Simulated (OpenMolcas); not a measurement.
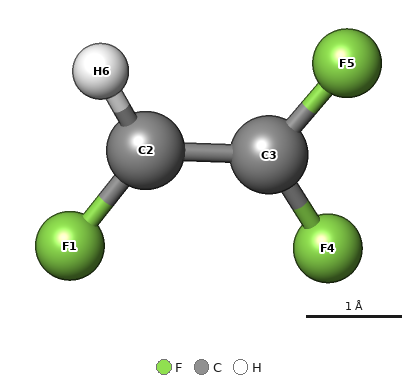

**Figure 1.** The structure (ball-and-stick view, seen at a tilt; atoms are numbered from 1 in the order of the input). Bond lengths as drawn: C–C 1.32 Å, C–F 1.31 to 1.33 Å and C–H 1.08 Å.

Single-point calculation of C₂HF₃ (part 1 of 2)

System: C₂HF₃.
Method: CASPT2/ANO-R1, sfX2C (OpenMolcas 26.06).

The geometry comes from this level: PBE0-D4/def2-TZVP.

### The input
```
&GATEWAY
COORD
6
angstrom
F       -0.886000      -0.775600       1.311900
C       -0.353300       0.181600       0.553600
C        0.342700      -0.121300      -0.526600
F        0.577800      -1.334100      -0.955300
F        0.885500       0.787000      -1.303100
H       -0.524600       1.198400       0.873400
BASIS
ANO-R1
GROUP
NoSym
RICD
&SEWARD
&RASSCF
FILEORB
$CurrDir/step2.RasOrb
SPIN
1
NACTEL
8 0 0
INACTIVE
16
RAS2
5
ORBLISTING
Nothing
&CASPT2
IPEA
0.25
SHIFT
0.2
```

Run on 1 thread of Intel Xeon (Sapphire Rapids), 64 GiB of memory available, shared host.

Run as:
```bash
export MOLCAS_MEM=1860
pymolcas step6.inp > step6.log
```

### Output
```
--- Start Module: gateway ---

                                              &GATEWAY

                       available to each process: 1.9 GB of memory, 1 thread

++    Symmetry information:
      ---------------------

                    Character Table for C1

                             E
                    a        1  x, y, xy, Rz, z, xz, Ry, yz, Rx, I
--

++    Basis set information:
      ----------------------

      Basis set label: F.ANO-R...3S2P1D.

      Electronic valence basis set:
      ------------------
      Associated Effective Charge   9.000000 au
      Associated Actual Charge      9.000000 au
      Nuclear Model: Finite nucleus - Gaussian distribution
        Gaussian exponent, Xi/bohr**(-2):  5.35469E+08

      Shell  nPrim  nBasis  Cartesian Spherical Contaminant
         s      13       3        X
         p       8       2        X
         d       4       1                 X

      Basis set label: C.ANO-R...3S2P1D.

      Electronic valence basis set:
      ------------------
      Associated Effective Charge   6.000000 au
      Associated Actual Charge      6.000000 au
      Nuclear Model: Finite nucleus - Gaussian distribution
        Gaussian exponent, Xi/bohr**(-2):  6.80775E+08

      Shell  nPrim  nBasis  Cartesian Spherical Contaminant
         s      12       3        X
         p       7       2        X
         d       3       1                 X

      Basis set label: F.ANO-R...3S2P1D.

      Electronic valence basis set:
      ------------------
      Associated Effective Charge   9.000000 au
      Associated Actual Charge      9.000000 au
      Nuclear Model: Finite nucleus - Gaussian distribution
        Gaussian exponent, Xi/bohr**(-2):  5.35469E+08

      Shell  nPrim  nBasis  Cartesian Spherical Contaminant
         s      13       3        X
         p       8       2        X
         d       4       1                 X

      Basis set label: H.ANO-R...2S1P.

      Electronic valence basis set:
      ------------------
      Associated Effective Charge   1.000000 au
      Associated Actual Charge      1.000000 au
      Nuclear Model: Finite nucleus - Gaussian distribution
        Gaussian exponent, Xi/bohr**(-2):  2.12482E+09

      Shell  nPrim  nBasis  Cartesian Spherical Contaminant
         s       7       2        X
         p       4       1        X
--

++    Molecular structure info:
      -------------------------

                    ************************************************
                    **** Cartesian Coordinates / bohr, angstrom ****
                    ************************************************

     Center  Label                x              y              z                     x              y              z
        1      F1              -1.674297      -1.465672       2.479132             -0.886000      -0.775600       1.311900
        2      C2              -0.667640       0.343174       1.046152             -0.353300       0.181600       0.553600
        3      C3               0.647609      -0.229224      -0.995130              0.342700      -0.121300      -0.526600
        4      F4               1.091884      -2.521084      -1.805255              0.577800      -1.334100      -0.955300
        5      F5               1.673352       1.487214      -2.462502              0.885500       0.787000      -1.303100
        6      H6              -0.991350       2.264648       1.650487             -0.524600       1.198400       0.873400

                    ***************************************
                    *    InterNuclear Distances / bohr    *
                    ***************************************

               1 F1            2 C2            3 C3            4 F4            5 F5            6 H6
    1 F1       0.000000
    2 C2       2.517680        0.000000
    3 C3       4.357814        2.494865        0.000000
    4 F4       5.207843        4.407995        2.471094        0.000000
    5 F5       6.659282        4.370324        2.480220        4.103234        0.000000
    6 H6       3.881797        2.040115        3.988091        6.259812        4.962028        0.000000

                    *******************************************
                    *    InterNuclear Distances / angstrom    *
                    *******************************************

               1 F1            2 C2            3 C3            4 F4            5 F5            6 H6
    1 F1       0.000000
    2 C2       1.332299        0.000000
    3 C3       2.306056        1.320226        0.000000
    4 F4       2.755872        2.332611        1.307647        0.000000
    5 F5       3.523940        2.312676        1.312476        2.171338        0.000000
    6 H6       2.054159        1.079582        2.110407        3.312550        2.625792        0.000000

                    **************************************
                    *    Valence Bond Angles / degree    *
                    **************************************
                          Atom centers                 Phi
                      1 F1       2 C2       3 C3       120.77
                      1 F1       2 C2       6 H6       116.40
                      3 C3       2 C2       6 H6       122.83
                      2 C2       3 C3       4 F4       125.16
                      2 C2       3 C3       5 F5       122.91
                      4 F4       3 C3       5 F5       111.93

           ***************************************************************
           *              Valence Dihedral Angles / degree               *
           ***************************************************************
                    Atom centers                       Phi1     Phi2     Theta
           1 F1       2 C2       3 C3       4 F4        120.77   125.16    -0.00
           1 F1       2 C2       3 C3       5 F5        120.77   122.91  -180.00
           4 F4       3 C3       2 C2       6 H6        125.16   122.83  -179.99
           5 F5       3 C3       2 C2       6 H6        122.91   122.83     0.01
--

            Nuclear Potential Energy            173.97393467 au

--- Stop Module: gateway /rc=_RC_ALL_IS_WELL_ ---

--- Start Module: seward ---

                                              &SEWARD

                       available to each process: 1.9 GB of memory, 1 thread

               SEWARD will generate:
                  Multipole Moment integrals up to order  2
                  Kinetic Energy integrals
                  Nuclear Attraction integrals (finite nuclei - Gaussian type)
                  One-Electron Hamiltonian integrals
                  Velocity integrals
                  Relativistic X2C integrals
                  Orbital angular momentum around (  0.2376  -0.5346  -0.3866 )
                  Velocity quadrupole around (  0.2376  -0.5346  -0.3866 )
                  Atomic mean-field integrals
                  RI decomposed two-electron repulsion integrals stored Cholesky style
                   - acCD auxiliary basis
                   - CD Threshold:   1.00E-04

                   Integrals are discarded if absolute value <: 1.00E-14
                   Integral cutoff threshold is set to       <: 1.00E-16

            Nuclear Potential Energy            173.97393467 au

      Basis set specifications :
      Symmetry species         a
      Basis functions           75

--- Stop Module: seward /rc=_RC_ALL_IS_WELL_ ---
--- Module seward spent 3 seconds ---

--- Start Module: rasscf ---

                                              &RASSCF

                       available to each process: 1.9 GB of memory, 1 thread

      Header of the ONEINT file:
      --------------------------

      OrdInt status: non-squared

      Cartesian coordinates in angstrom:
      -----------------------------------------------------
      No.  Label        X            Y            Z
      -----------------------------------------------------
       1   F1        -0.88600000  -0.77560000   1.31190000
       2   C2        -0.35330000   0.18160000   0.55360000
       3   C3         0.34270000  -0.12130000  -0.52660000
       4   F4         0.57780000  -1.33410000  -0.95530000
       5   F5         0.88550000   0.78700000  -1.30310000
       6   H6        -0.52460000   1.19840000   0.87340000
      -----------------------------------------------------
      Nuclear repulsion energy =  173.97393467

++    Wave function specifications:
      -----------------------------

      Number of closed shell electrons          32
      Number of electrons in active shells       8
      Max number of holes in RAS1 space          0
      Max nr of electrons in RAS3 space          0
      Number of inactive orbitals               16
      Number of active orbitals                  5
      Number of secondary orbitals              54
      Spin quantum number                      0.0
      State symmetry                             1
--

++    Orbital specifications:
      -----------------------

      Symmetry species                           1
                                                 a
      Frozen orbitals                            0
      Inactive orbitals                         16
      Active orbitals                            5
      RAS1 orbitals                              0
      RAS2 orbitals                              5
      RAS3 orbitals                              0
      Secondary orbitals                        54
      Deleted orbitals                           0
      Number of basis functions                 75
--

++    CI expansion specifications:
      ----------------------------

      Number of CSFs                            15
      Number of spin combinations               15
      Number of determinants                    25
      Number of root(s) required                 1
      Root chosen for geometry opt.              1
      CI root used                               1

      highest root included in the CI            1
      max. size of the explicit Hamiltonian     15
--

++    Optimization specifications:
      ----------------------------

      RASSCF algorithm: LK RI/DF
      Maximum number of macro iterations       200
      Maximum number of SX iterations          100
      Threshold for RASSCF energy            1.000E-08
      Threshold for max MO rotation          1.000E-01
      Threshold for max BLB element          1.000E-04
      Level shift parameter                  5.000E-01
      Make Quasi-Newton update
--

      The MO-coefficients are taken from the file:
      step2.RasOrb
      Title: RASSCF average (pseudo-natural) orbitals

      Total molecular charge    0.00

      ************************************************************************************************************************
      *                                            Wave function control section                                             *
      ************************************************************************************************************************
```

Cost: the OpenMolcas run behind this (6 atoms in its input) took 8.4 s on one thread of Intel Xeon Platinum 8488C (Sapphire Rapids). The machine was shared, so the time is rough.
